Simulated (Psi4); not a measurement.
**Single-point calculation of SnH₃S₃F**

System: SnH₃S₃F.
Method: PBE/def2-SVP, RKS, core potentials def2 (Psi4 1.11).

The geometry comes from this level: PBE0-D4/def2-TZVP.

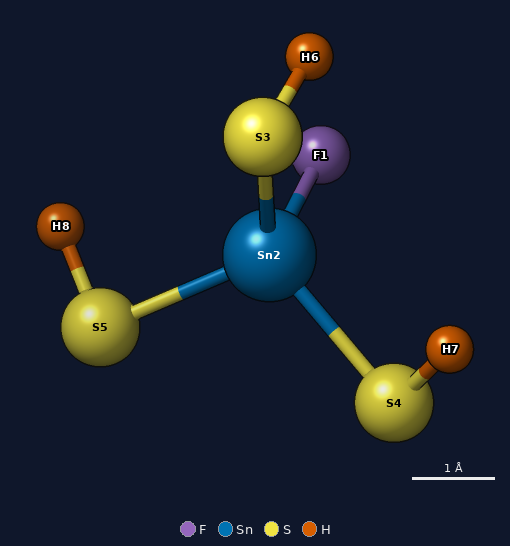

**Figure 1.** The structure (ball-and-stick view, seen at a tilt; atoms are numbered from 1 in the order of the input). Sticks mark near contacts. Bond lengths as drawn: F–Sn 1.92 Å, H–S 1.34 to 1.35 Å and S–Sn 2.37 to 2.38 Å.

Results in brief

| quantity | value |
| --- | --- |
| outcome | converged |
| total energy | −1509.560215 hartree |
| basis functions | 109 |
| HOMO | −6.49 eV |
| LUMO | −2.82 eV |
| dipole moment | 1.38 D |
| hardware | 1 thread of AMD EPYC (Zen 3), 24 GiB of memory available, shared host |
| wall time | 8.1 s |
| peak memory | 0.64 GiB |

Input (run.py)
```python
import psi4

psi4.set_memory('1600 MB')
psi4.set_num_threads(1)
psi4.core.set_output_file('run.log', False)

mol = psi4.geometry("""
0 1
F     -1.274200    -0.173600     1.423000
Sn    -0.200200    -0.031600    -0.163800
S      1.972700     0.161000     0.793000
S     -0.856100     1.865300    -1.430000
S     -0.626300    -1.964200    -1.472400
H      1.422500     0.220900     2.019800
H      0.039900     2.642900    -0.796800
H     -0.386100    -2.777800    -0.428500
units angstrom
symmetry c1
""")

psi4.set_options({
    'basis': 'def2-SVP',
    'scf_type': 'df',
    'guess': 'sad',
})

e_tot = psi4.energy("PBE")
print(f'PBE energy: {e_tot:.10f} Eh')
```

Run as:
```bash
python run.py
```

The program's output
```
=> Loading Basis Set <=

    Name: DEF2-SVP
    Role: ORBITAL
    Keyword: BASIS

    !!!  WARNING: ECP capability is in beta. Please check occupations closely.  !!!

         ---------------------------------------------------------
                                   SCF
                              RKS Reference
                        1 Threads,   1525 MiB Core
         ---------------------------------------------------------

  ==> Geometry <==

    Molecular point group: c1
    Full point group: C1

    Geometry (in Angstrom), charge = 0, multiplicity = 1:

       Center              X                  Y                   Z               Mass
    ------------   -----------------  -----------------  -----------------  -----------------
         F           -1.141961862189    -0.152514868814     1.672101706122    18.998403162730
         SN          -0.067961862189    -0.010514868814     0.085301706122   119.902201630000
         S            2.104938137811     0.182085131186     1.042101706122    31.972071174400
         S           -0.723861862189     1.886385131186    -1.180898293878    31.972071174400
         S           -0.494061862189    -1.943114868814    -1.223298293878    31.972071174400
         H            1.554738137811     0.241985131186     2.268901706122     1.007825032230
         H            0.172138137811     2.663985131186    -0.547698293878     1.007825032230
         H           -0.253861862189    -2.756714868814    -0.179398293878     1.007825032230

  Running in c1 symmetry.

  Rotational constants: A =      0.04736  B =      0.04406  C =      0.03213 [cm^-1]
  Rotational constants: A =   1419.78603  B =   1320.82646  C =    963.26078 [MHz]
  Nuclear repulsion =  507.183482758122864

  Charge       = 0
  Multiplicity = 1
  Electrons    = 82
  Nalpha       = 41
  Nbeta        = 41

  ==> Algorithm <==

  SCF Algorithm Type is DF.
  DIIS enabled.
  MOM disabled.
  Fractional occupation disabled.
  Guess Type is SAD.
  Energy threshold   = 1.00e-06
  Density threshold  = 1.00e-06
  Integral threshold = 1.00e-12

  ==> Primary Basis <==

  Basis Set: DEF2-SVP
    Blend: DEF2-SVP
    Number of shells: 49
    Number of basis functions: 109
    Number of Cartesian functions: 115
    Spherical Harmonics?: true
    Max angular momentum: 2

  Core potential: DEF2-SVP
    Number of shells: 4
    Number of ECP primitives: 18
    Number of ECP core electrons: 28
    Max angular momentum: 3

  ==> DFT Potential <==

   => LibXC <=

    Version 7.1.2

   => Composite Functional: PBE <=

    PBE GGA Exchange-Correlation Functional

    Deriv               =              1
    GGA                 =           TRUE
    Meta                =          FALSE

    Exchange Hybrid     =          FALSE
    MP2 Hybrid          =          FALSE

   => Exchange Functionals <=

    1.0000     XC_GGA_X_PBE

   => Correlation Functionals <=

    1.0000     XC_GGA_C_PBE

   => LibXC Density Thresholds  <==

    XC_GGA_C_PBE:  1.00E-12
    XC_GGA_X_PBE:  1.00E-15

   => Molecular Quadrature <=

    Radial Scheme          =       TREUTLER
    Pruning Scheme         =           NONE
    Nuclear Scheme         =       TREUTLER

    Blocking Scheme        =         OCTREE
    BS radius alpha        =              1
    Pruning alpha          =              1
    Radial Points          =             75
    Spherical Points       =            302
    Total Points           =         171503
    Total Blocks           =           1356
    Max Points             =            256
    Max Functions          =            101
    Weights Tolerance      =       1.00E-15

   => Loading Basis Set <=

    Name: (DEF2-SVP AUX)
    Role: JKFIT
    Keyword: DF_BASIS_SCF

  ==> Integral Setup <==

  DFHelper Memory: AOs need 0.068 GiB; user supplied 0.766 GiB.
  SCF_SUBTYPE=INCORE selected. In-core MEM_DF algorithm will be used.
  Using in-core AOs.

  ==> MemDFJK: Density-Fitted J/K Matrices <==

    J tasked:                   Yes
    K tasked:                    No
    wK tasked:                   No
    Memory [MiB]:               784
    Algorithm:                 Core
    Schwarz Cutoff:           1E-12
    Mask sparsity (%):       6.3968
    Fitting Condition:        1E-10

   => Auxiliary Basis Set <=

  Basis Set: (DEF2-SVP AUX)
    Blend: DEF2-UNIVERSAL-JKFIT
    Number of shells: 203
    Number of basis functions: 733
    Number of Cartesian functions: 927
    Spherical Harmonics?: true
    Max angular momentum: 5

  Cached 100.0% of DFT collocation blocks in 0.352 [GiB].

  Minimum eigenvalue in the overlap matrix is 1.6756273467E-02.
  Reciprocal condition number of the overlap matrix is 4.2434641692E-03.
    Using symmetric orthogonalization.

  ==> Pre-Iterations <==

  SCF Guess: Superposition of Atomic Densities via on-the-fly atomic UHF (no occupation information).

   -------------------------
    Irrep   Nso     Nmo
   -------------------------
     A        109     109
   -------------------------
    Total     109     109
   -------------------------

  ==> Iterations <==

                           Total Energy        Delta E     RMS |[F,P]|

   @DF-RKS iter SAD: -1508.35895545310564   -1.50836e+03   0.00000e+00
   @DF-RKS iter   1: -1509.36631567939276   -1.00736e+00   5.80650e-03 ADIIS/DIIS
   @DF-RKS iter   2: -1509.05139313584164    3.14923e-01   1.04054e-02 ADIIS/DIIS
   @DF-RKS iter   3: -1509.50660570104219   -4.55213e-01   3.14997e-03 ADIIS/DIIS
   @DF-RKS iter   4: -1509.55886168100210   -5.22560e-02   4.73326e-04 ADIIS/DIIS
   @DF-RKS iter   5: -1509.55971122315668   -8.49542e-04   2.41286e-04 ADIIS/DIIS
   @DF-RKS iter   6: -1509.56019392922008   -4.82706e-04   6.07910e-05 DIIS
   @DF-RKS iter   7: -1509.56021150817196   -1.75790e-05   2.29192e-05 DIIS
   @DF-RKS iter   8: -1509.56021488522310   -3.37705e-06   3.67042e-06 DIIS
   @DF-RKS iter   9: -1509.56021495857635   -7.33532e-08   4.25052e-07 DIIS
  Energy and wave function converged.

  ==> Post-Iterations <==

   Electrons on quadrature grid:
      Ntotal   =   82.0000088347 ; deviation = 8.835e-06

    Orbital Energies [Eh]
    ---------------------

    Doubly Occupied:

       1A    -88.051847     2A    -88.051539     3A    -88.050800
       4A    -24.221668     5A     -7.696085     6A     -7.695812
       7A     -7.695071     8A     -5.723339     9A     -5.723072
      10A     -5.722284    11A     -5.720943    12A     -5.720750
      13A     -5.719951    14A     -5.713395    15A     -5.713037
      16A     -5.712426    17A     -4.946543    18A     -3.327808
      19A     -3.327695    20A     -3.327271    21A     -1.040874
      22A     -0.994986    23A     -0.994509    24A     -0.990575
      25A     -0.989634    26A     -0.953395    27A     -0.690940
      28A     -0.670533    29A     -0.669343    30A     -0.467971
      31A     -0.393452    32A     -0.386021    33A     -0.373812
      34A     -0.339139    35A     -0.336330    36A     -0.327229
      37A     -0.295691    38A     -0.288495    39A     -0.248972
      40A     -0.245802    41A     -0.238532

    Virtual:

      42A     -0.103567    43A     -0.032463    44A     -0.023894
      45A     -0.003534    46A     -0.001259    47A      0.005391
      48A      0.015812    49A      0.153199    50A      0.171177
      51A      0.200896    52A      0.224362    53A      0.241839
      54A      0.266356    55A      0.296189    56A      0.311775
      57A      0.337728    58A      0.384076    59A      0.406581
      60A      0.418595    61A      0.460498    62A      0.475185
      63A      0.505596    64A      0.544045    65A      0.551439
      66A      0.553478    67A      0.559267    68A      0.588062
      69A      0.600804    70A      0.611822    71A      0.637417
      72A      0.661092    73A      0.676959    74A      0.684172
      75A      0.699020    76A      0.718622    77A      0.723383
      78A      0.751685    79A      0.778835    80A      0.813655
      81A      0.832047    82A      0.958453    83A      0.963634
      84A      0.974441    85A      1.004426    86A      1.011500
      87A      1.029158    88A      1.208113    89A      1.264333
      90A      1.270634    91A      1.472278    92A      1.473490
      93A      1.476510    94A      1.495093    95A      1.510432
      96A      1.518254    97A      1.641380    98A      2.105164
      99A      2.106769   100A      2.111454   101A      3.008857
     102A      3.009367   103A      3.023091   104A      3.025863
     105A      3.119297   106A     14.883364   107A     14.982591
     108A     15.070878   109A     51.730376

    Final Occupation by Irrep:
              A
    DOCC [    41 ]
    NA   [    41 ]
    NB   [    41 ]

  @DF-RKS Final Energy: -1509.56021495857635

   => Energetics <=

    Nuclear Repulsion Energy =            507.1834827581228637
    One-Electron Energy =               -3178.9317921315619060
    Two-Electron Energy =                1268.3285970821166302
    DFT Exchange-Correlation Energy =    -106.1405026672538980
    Empirical Dispersion Energy =           0.0000000000000000
    VV10 Nonlocal Energy =                  0.0000000000000000
    Total Energy =                      -1509.5602149585763527

Computation Completed

Properties will be evaluated at   0.000000,   0.000000,   0.000000 [a0]

Properties computed using the SCF density matrix

 Multipole Moments:

 ------------------------------------------------------------------------------------
     Multipole            Electronic (a.u.)      Nuclear  (a.u.)        Total (a.u.)
 ------------------------------------------------------------------------------------

 L = 1.  Multiply by 2.5417464519 to convert [e a0] to [Debye]
 Dipole X            :         -6.8378763            7.3556216            0.5177453
 Dipole Y            :         -0.9987708            1.0412027            0.0424319
 Dipole Z            :          6.4377878           -6.2855316            0.1522562
 Magnitude           :                                                    0.5413340

 ------------------------------------------------------------------------------------

	total time  =          7 seconds =       0.12 minutes
```

Standard output
```
PBE energy: -1509.5602149586 Eh
```

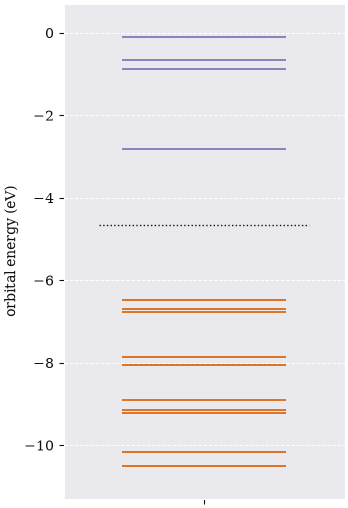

**Figure 2.** Orbital energies near the frontier; the dotted line parts filled from empty levels, and levels within 0.02 eV of each other stand side by side. Highest filled −6.49 eV, lowest empty −2.82 eV, 3.67 eV apart.
